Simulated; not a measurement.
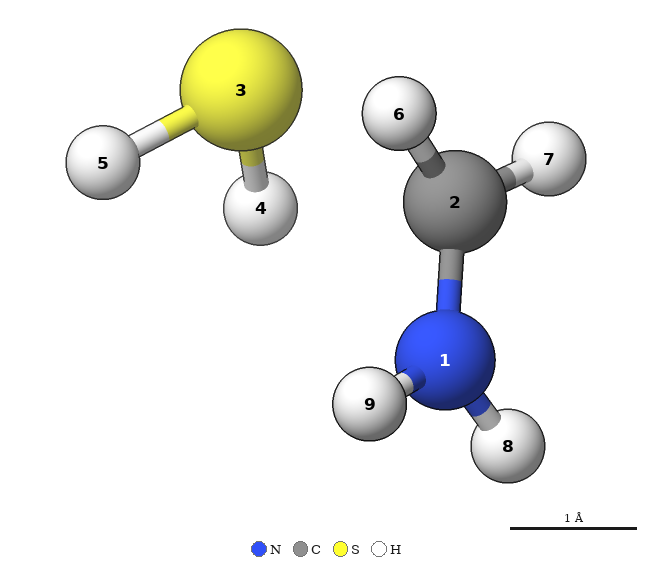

Numbered structure. The species has charge +1 and is a spin singlet. Computed geometry: PBE0-D4/def2-TZVP optimisation. No frequency run is at hand to confirm it as a minimum.

### What is the geometry at N1?

N1 has 3 neighbours (C2 at 1.29, H8 at 1.01, H9 at 1.01 Å); the arrangement is trigonal planar.

### What is the geometry at S3?

S3 has 2 neighbours (H4 at 1.35, H5 at 1.35 Å); the arrangement is bent.

Run time: the PBE0-D4/def2-TZVP run behind this (9 atoms in its input) took 34 s (wall time) on 2 threads of Arm Neoverse N1. The host was shared with other jobs. The program was a development build.
